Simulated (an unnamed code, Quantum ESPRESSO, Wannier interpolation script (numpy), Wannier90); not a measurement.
# 1T MnS2 monolayer: anomalous Hall and Nernst conductivities from Wannier functions, part 2 of 3

Aim: the intrinsic anomalous Hall and Nernst conductivities of 1T MnS2 monolayer, and how far they are converged.

Quantum ESPRESSO and Wannier90; PBE with U = 4 eV on Mn, plane waves, spinors with spin–orbit coupling; Wannier interpolation.

So far. Step 4 (Self-consistent run): The run ends ferromagnetic, in the typed pattern.

**8. Subspace and localisation**

Level of this step: PBE+U plane-wave DFT on spinors with spin-orbit coupling, PseudoDojo norm-conserving fully relativistic potentials; Wannier functions (Wannier90).

Wannier90 first disentangles the subspace, then fixes the gauge.

Input file w.win:

```
num_wann = 28
num_bands = 94
exclude_bands = 1-8
dis_win_max = 19.73
dis_froz_max = 1.86
dis_num_iter = 200
dis_conv_tol = 1e-7
dis_mix_ratio = 0.8
num_iter = 200
conv_tol = 1e-6
conv_window = 4
num_print_cycles = 50
guiding_centres = true
spinors = true
spn_formatted = true
write_u_matrices = true
begin projections
f=0.000000,0.000000,0.500000:s;d
f=0.333333,0.666667,0.582912:s;p
f=0.666667,0.333333,0.417088:s;p
end projections
begin unit_cell_cart
ang
 3.49760050 0.00000000 0.00000000
 -1.74880025 3.02901089 -0.00000000
 0.00000000 -0.00000000 15.82000000
end unit_cell_cart
begin atoms_frac
Mn 0.00000000 0.00000000 0.50000000
S 0.33333333 0.66666667 0.58291238
S 0.66666667 0.33333333 0.41708762
end atoms_frac
mp_grid = 5 5 1
begin kpoints
 0.0000000000 0.0000000000 0.0000000000
 0.0000000000 0.2000000000 0.0000000000
 0.0000000000 0.4000000000 0.0000000000
 ... (the rest of the uniform mesh)
end kpoints
```

The run is started by

```
> OMP_NUM_THREADS=1 mpirun -n 4 wannier90.x w > wannier90.out
```

The program printed:

```text
[excerpt: banners, tables of k-points and intermediate centres left out]
                                    SYSTEM
                                    ------
                              Lattice Vectors (Ang)
                    a_1     3.497600   0.000000   0.000000
                    a_2    -1.748800   3.029011  -0.000000
                    a_3     0.000000  -0.000000  15.820000
                   Unit Cell Volume:     167.60135  (Ang^3)
                        Reciprocal-Space Vectors (Ang^-1)
                    b_1     1.796427   1.037168   0.000000
                    b_2    -0.000000   2.074336   0.000000
                    b_3    -0.000000   0.000000   0.397167
 *----------------------------------------------------------------------------*
 |   Site       Fractional Coordinate          Cartesian Coordinate (Ang)     |
 +----------------------------------------------------------------------------+
 | mn   1   0.00000   0.00000   0.50000   |    0.00000   0.00000   7.91000    |
 | s    1   0.33333   0.66667   0.58291   |   -0.00000   2.01934   9.22167    |
 | s    2   0.66667   0.33333   0.41709   |    1.74880   1.00967   6.59833    |
 *----------------------------------------------------------------------------*
                                ------------
                                K-POINT GRID
                                ------------
             Grid size =  5 x  5 x  1      Total points =   25
 *---------------------------------- MAIN ------------------------------------*
 |  Number of Wannier Functions               :                28             |
 |  Number of Objective Wannier Functions     :                28             |
[... cut ...]
[... further iterations ...]
    100    -0.891E-03     0.0360872562       30.5262440179       2.76  <-- CONV
    150    -0.106E-02     0.0507610590       30.4910407841       3.13  <-- CONV
    200    -0.965E-03     0.0443391208       30.4438347031       3.49  <-- CONV
 Final State
  WF centre and spread    1  ( -0.000000,  0.000000, -7.909999 )     2.27924681
  WF centre and spread    2  (  0.000000,  0.000000, -7.909999 )     2.46777217
  WF centre and spread    3  ( -0.000000, -0.000000, -7.910000 )     0.56438074
  WF centre and spread    4  (  0.000000,  0.000000,  7.910000 )     0.93829744
  WF centre and spread    5  (  0.000000,  0.000000, -7.910000 )     0.57455901
  WF centre and spread    6  ( -0.000000, -0.000000, -7.910000 )     0.76762639
  WF centre and spread    7  ( -0.000000, -0.000000, -7.910000 )     0.57205525
  WF centre and spread    8  (  0.000000,  0.000000,  7.910000 )     0.76873707
  WF centre and spread    9  ( -0.000000,  0.000000, -7.910000 )     0.57563049
  WF centre and spread   10  (  0.000000,  0.000000, -7.910000 )     0.98863688
  WF centre and spread   11  (  0.000000,  0.000000, -7.910000 )     0.57507663
  WF centre and spread   12  ( -0.000000,  0.000000,  7.910000 )     0.98819441
  WF centre and spread   13  ( -0.148261,  1.694628, -6.969515 )     1.18950894
  WF centre and spread   14  ( -0.036383,  2.050307, -6.120183 )     1.10768273
  WF centre and spread   15  ( -0.318700,  2.396926, -6.638706 )     1.18933446
  WF centre and spread   16  ( -0.277588,  2.358540, -6.836659 )     1.11817719
  WF centre and spread   17  (  0.455531,  2.188686, -6.763532 )     1.17751848
  WF centre and spread   18  (  0.461357,  2.086849, -6.765142 )     1.12114193
  WF centre and spread   19  (  0.011876,  1.803969, -6.179707 )     1.16839286
  WF centre and spread   20  ( -0.145795,  1.580518, -6.778169 )     1.12006337
  WF centre and spread   21  (  1.897047,  1.334414,  6.969496 )     1.18950588
  WF centre and spread   22  (  1.785187,  0.978703,  6.120185 )     1.10766836
  WF centre and spread   23  (  2.067514,  0.632095,  6.638735 )     1.18933230
  WF centre and spread   24  (  2.026385,  0.670469,  6.836661 )     1.11817761
  WF centre and spread   25  (  1.293274,  0.840318,  6.763538 )     1.17751867
  WF centre and spread   26  (  1.287441,  0.942165,  6.765138 )     1.12114261
  WF centre and spread   27  (  1.736921,  1.225010,  6.179690 )     1.16839164
  WF centre and spread   28  (  1.894597,  1.448492,  6.778170 )     1.12006442
  Sum of centres and spreads ( 13.990402, 24.232088,-47.459997 )    30.44383473
         Spreads (Ang^2)       Omega I      =    25.860620496
        ================       Omega D      =     0.011244749
                               Omega OD     =     4.571969458
    Final Spread (Ang^2)       Omega Total  =    30.443834703
 Writing checkpoint file w.chk... done
 *---------------------------------------------------------------------------*
 |                               PLOTTING                                    |
 *---------------------------------------------------------------------------*
 *===========================================================================*
 *===========================================================================*
 All done: wannier90 exiting
```

Hardware: 4 MPI ranks of Arm Neoverse V1, shared host.

This step gave:

| Item | Value |
| --- | --- |
| gauge-invariant spread | 25.86 Å² |
| diagonal spread | 0.01124 Å² |
| off-diagonal spread | 4.572 Å² |
| total spread | 30.44 Å² |

**9. Check of the interpolation**

Before any sum the model is held against the path.

Input file w.win:

```
(the same file with)
geninterp = true
```

The run is started by

```
> OMP_NUM_THREADS=1 postw90.x w > geninterp.out
```

The program printed:

```text
[excerpt: banners, tables of k-points and intermediate centres left out]
                                    SYSTEM
                                    ------
                              Lattice Vectors (Ang)
                    a_1     3.497600   0.000000   0.000000
                    a_2    -1.748800   3.029011  -0.000000
                    a_3     0.000000  -0.000000  15.820000
                   Unit Cell Volume:     167.60135  (Ang^3)
                        Reciprocal-Space Vectors (Ang^-1)
                    b_1     1.796427   1.037168   0.000000
                    b_2    -0.000000   2.074336   0.000000
                    b_3    -0.000000   0.000000   0.397167
 *----------------------------------------------------------------------------*
 |   Site       Fractional Coordinate          Cartesian Coordinate (Ang)     |
 +----------------------------------------------------------------------------+
 | mn   1   0.00000   0.00000   0.50000   |    0.00000   0.00000   7.91000    |
 | s    1   0.33333   0.66667   0.58291   |   -0.00000   2.01934   9.22167    |
 | s    2   0.66667   0.33333   0.41709   |    1.74880   1.00967   6.59833    |
 *----------------------------------------------------------------------------*
 *-------------------------------- POSTW90 -----------------------------------*
 |  Number of Wannier Functions               :                28             |
 |  Number of electrons per state             :                 1             |
 |  Scissor shift applied to conduction bands :             0.000             |
 |  Number of valence bands                   :       not defined             |
 |  Fermi energy (eV)                         :             0.000             |
 |  Output verbosity (1=low, 5=high)          :                 1             |
[... cut ...]
 *----------------------------------------------------------------------------*
 *----------------------------------------------------------------------------*
 *------------------------Generic Band Interpolation--------------------------*
 |  Compute Properties at given k-points      :                 T             |
 |  Calculate band gradients                  :                 F             |
 |  Write data into a single file             :                 T             |
 *----------------------------------------------------------------------------*
 *---------------------------------- K-MESH ----------------------------------*
 +----------------------------------------------------------------------------+
 |                    Distance to Nearest-Neighbour Shells                    |
 |                    ------------------------------------                    |
 |          Shell             Distance (Ang^-1)          Multiplicity         |
 |          -----             -----------------          ------------         |
 +----------------------------------------------------------------------------+
 | The b-vectors are chosen automatically                                     |
 | The following shells are used:                       1,  2                 |
 +----------------------------------------------------------------------------+
 |                        Shell   # Nearest-Neighbours                        |
 |                        -----   --------------------                        |
 |                          1               2                                 |
 |                          2               6                                 |
 +----------------------------------------------------------------------------+
 | Completeness relation is fully satisfied [Eq. (B1), PRB 56, 12847 (1997)]  |
 +----------------------------------------------------------------------------+
 |                  b_k Vectors (Ang^-1) and Weights (Ang^2)                  |
 |                  ----------------------------------------                  |
 |            No.         b_k(x)      b_k(y)      b_k(z)        w_b           |
 |            ---        --------------------------------     --------        |
 +----------------------------------------------------------------------------+
 |                           b_k Directions (Ang^-1)                          |
 |                           -----------------------                          |
 |            No.           x           y           z                         |
 |            ---        --------------------------------                     |
 +----------------------------------------------------------------------------+
 Reading restart information from file w.chk :
 written on   at 21:17:06 ... done
 *---------------------------------------------------------------------------*
 |                      Generic Band Interpolation routines                  |
 *---------------------------------------------------------------------------*
 |                                All done.                                  |
 *---------------------------------------------------------------------------*
 *===========================================================================*
 *===========================================================================*
 All done: postw90 exiting
```

The job ended (1 MPI rank).

Wannier model against the run's bands. Electronic bands along the path, in eV, zero at the Fermi level; # counts the bands kept:

| point | #11 | #12 | #13 | #14 | #15 | #16 | #17 | #18 |
| --- | --- | --- | --- | --- | --- | --- | --- | --- |
| Γ | -0.59 | -0.52 | -0.16 | -0.09 | 1.21 | 1.25 | 2.13 | 2.18 |
| M | -2.19 | -2.12 | -1.89 | -1.76 | 0.67 | 1.00 | 1.94 | 2.70 |
| K | -2.56 | -2.56 | -2.13 | -2.12 | 0.29 | 0.32 | 2.70 | 2.77 |
| Γ | -0.59 | -0.52 | -0.16 | -0.09 | 1.21 | 1.25 | 2.13 | 2.18 |

The same for DFT:

| point | #11 | #12 | #13 | #14 | #15 | #16 | #17 | #18 |
| --- | --- | --- | --- | --- | --- | --- | --- | --- |
| Γ | -0.59 | -0.52 | -0.16 | -0.09 | 1.21 | 1.25 | 2.13 | 2.18 |
| M | -2.20 | -2.13 | -1.91 | -1.77 | 0.67 | 1.00 | 1.94 | 2.72 |
| K | -2.55 | -2.55 | -2.14 | -2.13 | 0.30 | 0.31 | 2.69 | 2.78 |
| Γ | -0.59 | -0.52 | -0.16 | -0.09 | 1.21 | 1.25 | 2.13 | 2.18 |

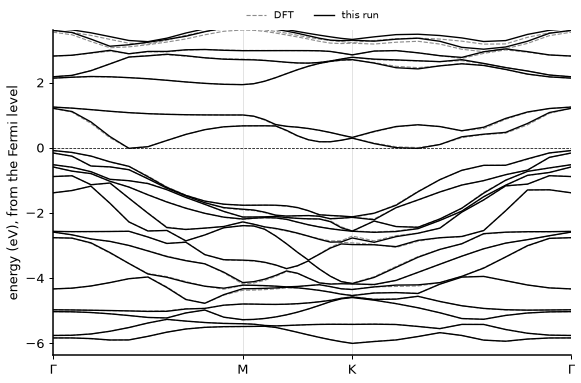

Electronic bands along the path; dashed: DFT.

This step gave:

| Quantity | Value |
| --- | --- |
| miss along the path near the Fermi energy, r.m.s. | 0.0109 eV |
| miss along the path near the Fermi energy, largest | 0.0451 eV |

(Part 2 of 3 ends here.)

[Logs and program files are shortened in this print: banners, set-up blocks, solver, clock and traceback lines can be left out without a mark of their own.]

[Logs are printed without paths, hosts, clocks, repeated set-up lines and the standing remarks that a program may print on its own settings, such as how far it seeks lower states.]

[Hosts, paths, dates, database ids (printed as entryN), source tags and the programs' standing remarks are cut or masked in the printed files.]

[Where a cell is said to come from a database of computed structures, the database is the Materials Project.]

[Lattice constants of own cells that a recipe calls measured were typed without a cited source.]

[This study's Quantum ESPRESSO runs used version 7.5.]
